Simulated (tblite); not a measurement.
Geometry relaxation of C$_{5}$H$_{10}$B (part 1 of 4)

C$_{5}$H$_{10}$B, multiplicity 2, SMILES B1CC[CH]CC1, computed with GFN2-xTB geometry optimisation, gas phase (tblite 0.8.0).

It belongs to a series of runs on one base structure; here: H added to sp2 C.

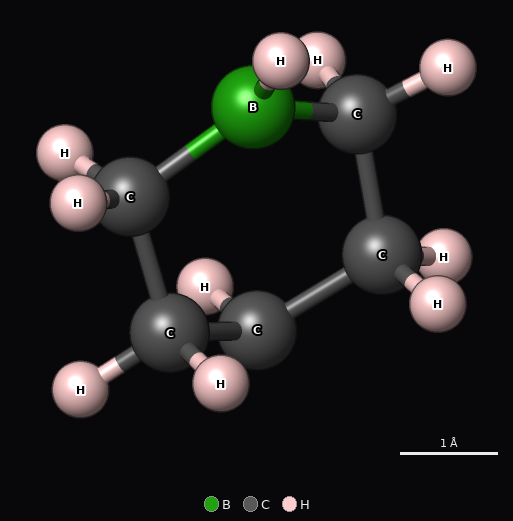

*The starting structure (ball-and-stick view, seen at a tilt).*

**Input**
```
{"job": {"kind": "relax", "xc": "GFN2-xTB", "basis": "xTB"}, "charge": 0, "multiplicity": 2}
B      0.075900    -1.075000     0.966400
C     -1.284800    -0.813100     0.144300
C     -1.329200     0.633100    -0.333700
C     -0.059100     1.053700    -1.093800
C      1.182700     0.931800    -0.177600
C      1.400600    -0.502300     0.313200
H      0.038900    -1.402800     2.096500
H     -2.148000    -1.028900     0.807800
H     -1.299700    -1.509200    -0.716400
H     -1.497500     1.318500     0.531400
H     -2.210000     0.754100    -1.020500
H      0.065500     0.429100    -2.002000
H      1.068000     1.623000     0.691700
H      2.080100     1.259100    -0.763400
H      2.219600    -0.509900     1.069300
H      1.689300    -1.152200    -0.524600
```

The first line tells a small driver script what to run in tblite; the rest is the geometry in Å.

Run on 1 CPU thread, shared host.

Command:
```bash
OMP_NUM_THREADS=1 python <driver script> task.json out
```

**Output**
```
step      E/eV     max force
  0    -460.73926    3.123
  1    -461.01750    1.882
  2    -461.12629    0.659
  3    -461.15372    0.504
  4    -461.17696    0.339
  5    -461.18865    0.278
  6    -461.19687    0.211
  7    -461.20613    0.303
  8    -461.21258    0.219
  9    -461.21643    0.157
 10    -461.21954    0.136
 11    -461.22340    0.194
 12    -461.22830    0.231
 13    -461.23312    0.167
 14    -461.23652    0.155
 15    -461.23901    0.118
 16    -461.24124    0.121
 17    -461.24271    0.080
 18    -461.24354    0.059
 19    -461.24422    0.062
 20    -461.24508    0.093
 21    -461.24620    0.098
 22    -461.24747    0.080
 23    -461.24874    0.085
 24    -461.25018    0.093
 25    -461.25197    0.114
 26    -461.25384    0.107
 27    -461.25527    0.079
 28    -461.25601    0.056
 29    -461.25633    0.037
 30    -461.25652    0.032
 31    -461.25665    0.040
 32    -461.25676    0.021
 33    -461.25688    0.021
 34    -461.25702    0.030
 35    -461.25715    0.033
 36    -461.25733    0.038
 37    -461.25759    0.046
 38    -461.25797    0.045
 39    -461.25844    0.057
 40    -461.25892    0.059
 41    -461.25934    0.053
 42    -461.25973    0.052
 43    -461.26018    0.054
 44    -461.26074    0.065
 45    -461.26127    0.056
 46    -461.26167    0.038
 47    -461.26201    0.042
 48    -461.26227    0.049
 49    -461.26251    0.045
 50    -461.26276    0.036
 51    -461.26302    0.039
 52    -461.26331    0.032
 53    -461.26362    0.035
 54    -461.26387    0.072
 55    -461.26402    0.032
 56    -461.26419    0.030
 57    -461.26438    0.025
 58    -461.26447    0.025
 59    -461.26458    0.016
 60    -461.26462    0.008
```

**Trajectory as extended XYZ (Å, eV, eV/Å), 50 of the 61 frames kept, from step=0 to step=60**
```
16
Properties=species:S:1:pos:R:3:forces:R:3 step=0 energy=-460.73926
B     0.0759   -1.0750    0.9664   -0.4850   0.6710  -0.1070
C    -1.2848   -0.8131    0.1443    0.7710  -1.1060   0.9390
C    -1.3292    0.6331   -0.3337   -0.2640   1.7680  -1.1450
C    -0.0591    1.0537   -1.0938    0.3110  -2.5690   1.7490
C     1.1827    0.9318   -0.1776   -0.3860   1.6020  -1.2330
C     1.4006   -0.5023    0.3132   -0.0270  -0.7460   0.8530
H     0.0389   -1.4028    2.0965    0.0510  -0.2260  -0.2150
H    -2.1480   -1.0289    0.8078    0.1710   0.1600  -0.6970
H    -1.2997   -1.5092   -0.7164   -0.2430   0.3860   0.2920
H    -1.4975    1.3185    0.5314    0.2100  -0.4980  -0.4990
H    -2.2100    0.7541   -1.0205    0.5790  -0.0070   0.4950
H     0.0655    0.4291   -2.0020   -0.0860   0.8810   0.2390
H     1.0680    1.6230    0.6917    0.0580  -0.5300  -0.5490
H     2.0801    1.2591   -0.7634   -0.5600  -0.1460   0.4800
H     2.2196   -0.5099    1.0693   -0.2200   0.0780  -0.7220
H     1.6893   -1.1522   -0.5246    0.1200   0.2810   0.1210
16
Properties=species:S:1:pos:R:3:forces:R:3 step=1 energy=-461.01750
B     0.0689   -1.0654    0.9649   -0.1720   0.4320   0.1940
C    -1.2738   -0.8289    0.1577    0.3560  -0.0880   0.2860
C    -1.3329    0.6583   -0.3501    0.2730   0.3130  -0.2360
C    -0.0546    1.0170   -1.0688    0.1310  -1.6250   0.9400
C     1.1772    0.9547   -0.1952   -0.3860   0.2610  -0.3240
C     1.4002   -0.5129    0.3254   -0.2330  -0.0690   0.1600
H     0.0397   -1.4060    2.0934    0.0270  -0.1730  -0.2030
H    -2.1456   -1.0266    0.7978    0.0120   0.0740  -0.4580
H    -1.3032   -1.5037   -0.7122   -0.1750   0.2700   0.2060
H    -1.4945    1.3114    0.5242    0.1410  -0.2070  -0.2880
H    -2.2017    0.7540   -1.0134    0.1740   0.0660   0.0680
H     0.0643    0.4417   -1.9985   -0.0530   0.6580   0.1290
H     1.0688    1.6154    0.6839   -0.0020  -0.2530  -0.3630
H     2.0721    1.2570   -0.7565   -0.2200   0.0200   0.1160
H     2.2165   -0.5087    1.0590    0.0450   0.0670  -0.3740
H     1.6910   -1.1482   -0.5229    0.0830   0.2530   0.1470
16
Properties=species:S:1:pos:R:3:forces:R:3 step=2 energy=-461.12629
B     0.0636   -1.0534    0.9693    0.0580   0.2190   0.2730
C    -1.2634   -0.8337    0.1668   -0.0480   0.2200  -0.0120
C    -1.3270    0.6701   -0.3584    0.1110  -0.3980   0.2140
C    -0.0508    0.9719   -1.0421    0.0030  -0.6510   0.1030
C     1.1670    0.9647   -0.2060    0.0250  -0.3780   0.2030
C     1.3946   -0.5164    0.3313   -0.1300   0.1470  -0.0360
H     0.0404   -1.4107    2.0880    0.0100  -0.1520  -0.0670
H    -2.1449   -1.0244    0.7852   -0.0940   0.0380  -0.2570
H    -1.3080   -1.4963   -0.7065   -0.0790   0.1820   0.1130
H    -1.4906    1.3052    0.5161    0.1200   0.0140  -0.0680
H    -2.1962    0.7555   -1.0106    0.0800   0.0680  -0.1050
H     0.0628    0.4596   -1.9949   -0.0160   0.3900  -0.0770
H     1.0689    1.6081    0.6738   -0.0870  -0.0200  -0.1220
H     2.0655    1.2571   -0.7526   -0.1160   0.0600  -0.0750
H     2.2171   -0.5070    1.0483    0.1380   0.0710  -0.1800
H     1.6933   -1.1414   -0.5191    0.0260   0.1900   0.0940
16
Properties=species:S:1:pos:R:3:forces:R:3 step=4 energy=-461.17696
B     0.0628   -1.0373    0.9832   -0.0020   0.0260   0.0880
C    -1.2614   -0.8279    0.1728   -0.1270   0.0490   0.0550
C    -1.3241    0.6573   -0.3535   -0.0770  -0.2430   0.1290
C    -0.0479    0.9233   -1.0253    0.0070   0.1180  -0.1540
C     1.1661    0.9520   -0.2023    0.1010  -0.2290   0.1380
C     1.3893   -0.5124    0.3356    0.1270   0.0350   0.0740
H     0.0414   -1.4216    2.0846    0.0080  -0.1530   0.1230
H    -2.1510   -1.0216    0.7673   -0.2160  -0.0140  -0.0120
H    -1.3135   -1.4841   -0.6991    0.0320   0.0440  -0.0070
H    -1.4820    1.3036    0.5100    0.1030   0.0710   0.0420
H    -2.1873    0.7592   -1.0136    0.0860   0.0110  -0.0780
H     0.0617    0.4861   -2.0015    0.0110   0.1250  -0.3150
H     1.0636    1.6044    0.6645   -0.1170   0.0580   0.0310
H     2.0553    1.2596   -0.7545   -0.0720   0.0080  -0.1020
H     2.2243   -0.5024    1.0340    0.1750   0.0420  -0.0070
H     1.6951   -1.1292   -0.5135   -0.0390   0.0510  -0.0050
16
Properties=species:S:1:pos:R:3:forces:R:3 step=5 energy=-461.18865
B     0.0626   -1.0317    0.9895   -0.0230  -0.0460   0.0540
C    -1.2637   -0.8251    0.1760   -0.1010  -0.0860   0.1020
C    -1.3251    0.6478   -0.3490   -0.0180   0.0150  -0.0100
C    -0.0469    0.9109   -1.0237    0.0060   0.1920  -0.1500
C     1.1683    0.9429   -0.1981    0.0090   0.0030   0.0000
C     1.3906   -0.5104    0.3387    0.1310  -0.0590   0.1130
H     0.0418   -1.4284    2.0863    0.0090  -0.1360   0.1260
H    -2.1579   -1.0210    0.7615   -0.2160  -0.0320   0.0500
H    -1.3144   -1.4793   -0.6970    0.0620   0.0000  -0.0140
H    -1.4770    1.3047    0.5090    0.0880   0.0390   0.0280
H    -2.1826    0.7606   -1.0162    0.0680  -0.0160  -0.0390
H     0.0616    0.4971   -2.0108    0.0040   0.1100  -0.2550
H     1.0593    1.6046    0.6623   -0.1000   0.0270   0.0260
H     2.0505    1.2605   -0.7574   -0.0550  -0.0220  -0.0660
H     2.2305   -0.5000    1.0294    0.1870   0.0190   0.0560
H     1.6947   -1.1243   -0.5119   -0.0500  -0.0070  -0.0220
16
Properties=species:S:1:pos:R:3:forces:R:3 step=6 energy=-461.19687
B     0.0621   -1.0290    0.9950   -0.0250  -0.0950   0.0510
C    -1.2672   -0.8248    0.1799   -0.0520  -0.1330   0.1110
C    -1.3255    0.6419   -0.3463    0.0530   0.1750  -0.1050
C    -0.0462    0.9060   -1.0255    0.0040   0.1570  -0.1090
C     1.1696    0.9370   -0.1953   -0.0730   0.1490  -0.1020
C     1.3936   -0.5102    0.3427    0.0780  -0.0910   0.1130
H     0.0423   -1.4355    2.0896    0.0090  -0.1110   0.0970
H    -2.1664   -1.0213    0.7585   -0.1740  -0.0380   0.0650
H    -1.3139   -1.4761   -0.6957    0.0700  -0.0270   0.0030
H    -1.4720    1.3061    0.5088    0.0740   0.0070  -0.0010
H    -2.1783    0.7612   -1.0188    0.0420  -0.0310  -0.0070
H     0.0615    0.5068   -2.0213   -0.0070   0.1270  -0.1490
H     1.0546    1.6052    0.6612   -0.0780  -0.0080   0.0000
H     2.0464    1.2607   -0.7606   -0.0340  -0.0380  -0.0290
H     2.2383   -0.4981    1.0275    0.1640   0.0000   0.0750
H     1.6935   -1.1211   -0.5112   -0.0490  -0.0440  -0.0120
16
Properties=species:S:1:pos:R:3:forces:R:3 step=7 energy=-461.20613
B     0.0613   -1.0280    1.0026   -0.0130  -0.1310   0.0500
C    -1.2723   -0.8266    0.1863    0.0140  -0.0970   0.0790
C    -1.3245    0.6383   -0.3451    0.1090   0.2360  -0.1560
C    -0.0454    0.9037   -1.0302    0.0020   0.0730  -0.0520
C     1.1694    0.9329   -0.1940   -0.1270   0.2110  -0.1630
C     1.3982   -0.5114    0.3492   -0.0120  -0.0630   0.0730
H     0.0430   -1.4459    2.0954    0.0080  -0.0760   0.0510
H    -2.1797   -1.0224    0.7565   -0.0760  -0.0290   0.0460
H    -1.3118   -1.4730   -0.6941    0.0640  -0.0510   0.0420
H    -1.4647    1.3079    0.5086    0.0570  -0.0210  -0.0400
H    -2.1727    0.7613   -1.0220    0.0000  -0.0380   0.0230
H     0.0613    0.5207   -2.0362   -0.0200   0.1550  -0.0080
H     1.0475    1.6057    0.6600   -0.0510  -0.0380  -0.0370
H     2.0411    1.2602   -0.7649    0.0010  -0.0430   0.0120
H     2.2506   -0.4959    1.0270    0.0860  -0.0170   0.0550
H     1.6912   -1.1185   -0.5104   -0.0430  -0.0700   0.0270
16
Properties=species:S:1:pos:R:3:forces:R:3 step=9 energy=-461.21643
B     0.0602   -1.0335    1.0137    0.0150  -0.0840   0.0150
C    -1.2773   -0.8305    0.1960    0.0710   0.0560  -0.0100
C    -1.3187    0.6417   -0.3495    0.0400   0.0220  -0.0510
C    -0.0445    0.9054   -1.0385   -0.0070   0.0070   0.0010
C     1.1642    0.9350   -0.1986   -0.0330   0.0280  -0.0580
C     1.4022   -0.5138    0.3589   -0.0940   0.0450  -0.0180
H     0.0443   -1.4616    2.1045    0.0060  -0.0500   0.0080
H    -2.1972   -1.0246    0.7559    0.0960   0.0200  -0.0210
H    -1.3063   -1.4723   -0.6895    0.0420  -0.0570   0.0920
H    -1.4536    1.3096    0.5062    0.0370  -0.0040  -0.0610
H    -2.1670    0.7597   -1.0249   -0.0460  -0.0220   0.0250
H     0.0600    0.5443   -2.0537   -0.0220   0.1490   0.0460
H     1.0368    1.6050    0.6566   -0.0290  -0.0180  -0.0580
H     2.0358    1.2579   -0.7695    0.0490  -0.0180   0.0290
H     2.2673   -0.4943    1.0282   -0.0860  -0.0100  -0.0300
H     1.6862   -1.1190   -0.5073   -0.0380  -0.0630   0.0930
16
Properties=species:S:1:pos:R:3:forces:R:3 step=10 energy=-461.21954
B     0.0602   -1.0377    1.0170    0.0170  -0.0290  -0.0010
C    -1.2766   -0.8305    0.1987    0.0650   0.0800  -0.0280
C    -1.3159    0.6441   -0.3526   -0.0240  -0.0830   0.0170
C    -0.0444    0.9067   -1.0409   -0.0090   0.0260  -0.0030
C     1.1616    0.9371   -0.2020    0.0360  -0.0670   0.0160
C     1.4009   -0.5136    0.3613   -0.0810   0.0560  -0.0320
H     0.0448   -1.4673    2.1074    0.0070  -0.0520  -0.0020
H    -2.1995   -1.0248    0.7554    0.1260   0.0410  -0.0300
H    -1.3034   -1.4739   -0.6857    0.0390  -0.0530   0.0850
H    -1.4494    1.3099    0.5039    0.0270   0.0190  -0.0460
H    -2.1667    0.7585   -1.0249   -0.0470  -0.0150   0.0150
H     0.0590    0.5549   -2.0573   -0.0150   0.1230  -0.0110
H     1.0330    1.6042    0.6541   -0.0240   0.0100  -0.0440
H     2.0357    1.2566   -0.7699    0.0530  -0.0070   0.0200
H     2.2697   -0.4942    1.0279   -0.1280   0.0060  -0.0460
H     1.6837   -1.1210   -0.5039   -0.0410  -0.0530   0.0900
16
Properties=species:S:1:pos:R:3:forces:R:3 step=11 energy=-461.22340
B     0.0604   -1.0432    1.0212    0.0110   0.0420  -0.0110
C    -1.2745   -0.8293    0.2017    0.0490   0.0700  -0.0340
C    -1.3131    0.6456   -0.3561   -0.0800  -0.1600   0.0750
C    -0.0445    0.9083   -1.0437   -0.0080   0.0500  -0.0150
C     1.1591    0.9385   -0.2060    0.0940  -0.1400   0.0810
C     1.3977   -0.5123    0.3639   -0.0480   0.0410  -0.0340
H     0.0456   -1.4757    2.1109    0.0080  -0.0550  -0.0210
H    -2.2000   -1.0241    0.7541    0.1310   0.0590  -0.0190
H    -1.2991   -1.4768   -0.6794    0.0400  -0.0480   0.0590
H    -1.4437    1.3106    0.5001    0.0090   0.0410  -0.0190
H    -2.1670    0.7567   -1.0245   -0.0420  -0.0110   0.0040
H     0.0575    0.5708   -2.0624   -0.0060   0.0900  -0.0860
H     1.0277    1.6034    0.6501   -0.0130   0.0400  -0.0190
H     2.0365    1.2548   -0.7700    0.0490   0.0000   0.0120
H     2.2701   -0.4938    1.0266   -0.1470   0.0270  -0.0380
H     1.6797   -1.1246   -0.4980   -0.0450  -0.0470   0.0650
16
Properties=species:S:1:pos:R:3:forces:R:3 step=12 energy=-461.22830
B     0.0608   -1.0495    1.0271   -0.0020   0.1200  -0.0120
C    -1.2707   -0.8266    0.2054    0.0230   0.0280  -0.0310
C    -1.3106    0.6449   -0.3598   -0.1030  -0.1780   0.1020
C    -0.0446    0.9107   -1.0477   -0.0030   0.0570  -0.0330
C     1.1573    0.9381   -0.2101    0.1140  -0.1650   0.1140
C     1.3925   -0.5102    0.3671   -0.0020   0.0020  -0.0260
H     0.0469   -1.4885    2.1152    0.0100  -0.0540  -0.0530
H    -2.1986   -1.0220    0.7519    0.1060   0.0700   0.0170
H    -1.2924   -1.4816   -0.6695    0.0440  -0.0440   0.0170
H    -1.4355    1.3123    0.4944   -0.0230   0.0530   0.0130
H    -2.1681    0.7541   -1.0240   -0.0300  -0.0120  -0.0010
H     0.0553    0.5949   -2.0712    0.0000   0.0580  -0.1420
H     1.0202    1.6031    0.6441    0.0130   0.0630   0.0090
H     2.0383    1.2524   -0.7698    0.0350  -0.0010   0.0100
H     2.2683   -0.4927    1.0241   -0.1330   0.0490   0.0000
H     1.6734   -1.1304   -0.4887   -0.0490  -0.0450   0.0170
16
Properties=species:S:1:pos:R:3:forces:R:3 step=13 energy=-461.23312
B     0.0611   -1.0541    1.0336   -0.0170   0.1660  -0.0020
C    -1.2662   -0.8236    0.2092   -0.0020  -0.0280  -0.0180
C    -1.3092    0.6417   -0.3624   -0.0690  -0.1110   0.0730
C    -0.0448    0.9137   -1.0525    0.0030   0.0300  -0.0420
C     1.1569    0.9352   -0.2129    0.0730  -0.1150   0.0850
C     1.3868   -0.5082    0.3703    0.0340  -0.0410  -0.0110
H     0.0485   -1.5035    2.1186    0.0120  -0.0460  -0.0870
H    -2.1954   -1.0185    0.7500    0.0540   0.0640   0.0650
H    -1.2843   -1.4875   -0.6585    0.0480  -0.0390  -0.0260
H    -1.4271    1.3150    0.4884   -0.0570   0.0380   0.0300
H    -2.1698    0.7509   -1.0233   -0.0140  -0.0210   0.0040
H     0.0529    0.6226   -2.0833    0.0010   0.0430  -0.1380
H     1.0124    1.6036    0.6376    0.0470   0.0590   0.0240
H     2.0407    1.2496   -0.7694    0.0150  -0.0120   0.0180
H     2.2643   -0.4906    1.0216   -0.0810   0.0590   0.0590
H     1.6655   -1.1375   -0.4785   -0.0480  -0.0480  -0.0350
16
Properties=species:S:1:pos:R:3:forces:R:3 step=15 energy=-461.23901
B     0.0607   -1.0515    1.0412   -0.0190   0.1010   0.0100
C    -1.2608   -0.8217    0.2124   -0.0260  -0.0490   0.0070
C    -1.3092    0.6349   -0.3634    0.0350   0.0680  -0.0410
C    -0.0448    0.9176   -1.0599    0.0070  -0.0430  -0.0040
C     1.1583    0.9282   -0.2138   -0.0400   0.0470  -0.0390
C     1.3813   -0.5079    0.3732    0.0370  -0.0420   0.0100
H     0.0510   -1.5230    2.1173    0.0100  -0.0220  -0.0930
H    -2.1888   -1.0113    0.7518   -0.0280   0.0190   0.0990
H    -1.2722   -1.4968   -0.6469    0.0320  -0.0190  -0.0370
H    -1.4209    1.3192    0.4824   -0.0770  -0.0290   0.0080
H    -2.1726    0.7458   -1.0219    0.0080  -0.0350   0.0140
H     0.0498    0.6577   -2.1020   -0.0070   0.0490  -0.0210
H     1.0066    1.6065    0.6308    0.0810  -0.0060   0.0040
H     2.0444    1.2453   -0.7673   -0.0090  -0.0350   0.0260
H     2.2558   -0.4853    1.0228    0.0220   0.0330   0.1110
H     1.6539   -1.1488   -0.4684   -0.0260  -0.0360  -0.0530
16
Properties=species:S:1:pos:R:3:forces:R:3 step=16 energy=-461.24124
B     0.0600   -1.0466    1.0432   -0.0070   0.0280   0.0000
C    -1.2597   -0.8223    0.2129   -0.0300  -0.0130   0.0120
C    -1.3091    0.6335   -0.3640    0.0480   0.0890  -0.0660
C    -0.0447    0.9184   -1.0625    0.0050  -0.0550   0.0110
C     1.1586    0.9262   -0.2141   -0.0520   0.0770  -0.0690
C     1.3807   -0.5091    0.3737    0.0230  -0.0040   0.0140
H     0.0521   -1.5292    2.1134    0.0060  -0.0130  -0.0630
H    -2.1863   -1.0080    0.7558   -0.0390  -0.0050   0.0760
H    -1.2674   -1.5006   -0.6448    0.0100   0.0010  -0.0120
H    -1.4221    1.3200    0.4811   -0.0650  -0.0530  -0.0100
H    -2.1738    0.7431   -1.0209    0.0100  -0.0330   0.0040
H     0.0488    0.6690   -2.1087   -0.0100   0.0530   0.0360
H     1.0079    1.6078    0.6292    0.0740  -0.0340  -0.0080
H     2.0458    1.2430   -0.7656   -0.0060  -0.0360   0.0100
H     2.2523   -0.4824    1.0268    0.0420   0.0090   0.0860
H     1.6494   -1.1538   -0.4671   -0.0080  -0.0120  -0.0210
16
Properties=species:S:1:pos:R:3:forces:R:3 step=17 energy=-461.24271
B     0.0594   -1.0425    1.0443    0.0040  -0.0250  -0.0170
C    -1.2597   -0.8229    0.2134   -0.0270   0.0240   0.0120
C    -1.3085    0.6337   -0.3653    0.0240   0.0510  -0.0510
C    -0.0445    0.9181   -1.0640    0.0020  -0.0390   0.0130
C     1.1581    0.9259   -0.2153   -0.0250   0.0520  -0.0550
C     1.3809   -0.5098    0.3743    0.0100   0.0300   0.0140
H     0.0529   -1.5335    2.1094    0.0030  -0.0100  -0.0300
H    -2.1852   -1.0058    0.7600   -0.0280  -0.0150   0.0410
H    -1.2641   -1.5031   -0.6437   -0.0120   0.0190   0.0160
H    -1.4244    1.3196    0.4803   -0.0490  -0.0530  -0.0170
H    -2.1744    0.7407   -1.0203    0.0050  -0.0240  -0.0170
H     0.0479    0.6770   -2.1126   -0.0100   0.0490   0.0560
H     1.0103    1.6082    0.6282    0.0570  -0.0390  -0.0110
H     2.0467    1.2408   -0.7644    0.0050  -0.0270  -0.0150
H     2.2505   -0.4802    1.0311    0.0340  -0.0070   0.0440
H     1.6463   -1.1572   -0.4668    0.0080   0.0130   0.0170
16
Properties=species:S:1:pos:R:3:forces:R:3 step=18 energy=-461.24354
B     0.0591   -1.0407    1.0448    0.0090  -0.0430  -0.0280
C    -1.2601   -0.8227    0.2141   -0.0200   0.0370   0.0110
C    -1.3079    0.6345   -0.3669   -0.0100  -0.0010  -0.0200
C    -0.0444    0.9172   -1.0648   -0.0010  -0.0100   0.0100
C     1.1575    0.9264   -0.2169    0.0130   0.0080  -0.0210
C     1.3813   -0.5097    0.3751    0.0040   0.0410   0.0120
H     0.0535   -1.5366    2.1069    0.0010  -0.0100  -0.0100
H    -2.1854   -1.0048    0.7629   -0.0120  -0.0130   0.0150
H    -1.2623   -1.5041   -0.6426   -0.0270   0.0270   0.0310
H    -1.4262    1.3185    0.4794   -0.0380  -0.0360  -0.0140
H    -2.1745    0.7389   -1.0204   -0.0010  -0.0150  -0.0360
H     0.0473    0.6832   -2.1144   -0.0070   0.0400   0.0430
H     1.0124    1.6077    0.6273    0.0420  -0.0260  -0.0060
H     2.0472    1.2391   -0.7642    0.0150  -0.0160  -0.0370
H     2.2504   -0.4791    1.0341    0.0140  -0.0110   0.0110
H     1.6446   -1.1588   -0.4660    0.0180   0.0280   0.0390
```

Run time: the GFN2-xTB geometry optimisation behind this (16 atoms in its input) took 0.24 s on one thread of Arm Neoverse V2, with a peak memory of 0.18 GiB. The machine was shared, so the time is rough.
